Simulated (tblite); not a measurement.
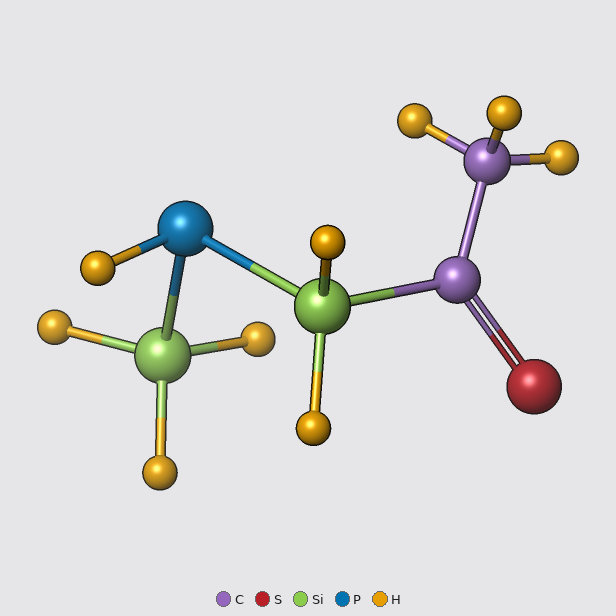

The computed structure is the end point of a GFN2-xTB optimisation. A GFN2-xTB frequency run at this geometry shows a minimum.

Give the structural formula.

SMILES: CC(=S)[SiH2]P[SiH3]

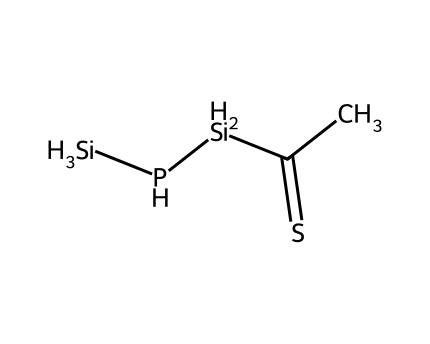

The GFN2-xTB harmonic vibrations run behind this (15 atoms in its input) needed 0.71 s of wall time on one thread of Arm Neoverse V1, with a peak memory of 0.18 GiB. The host was shared with other jobs, which can slow a run.
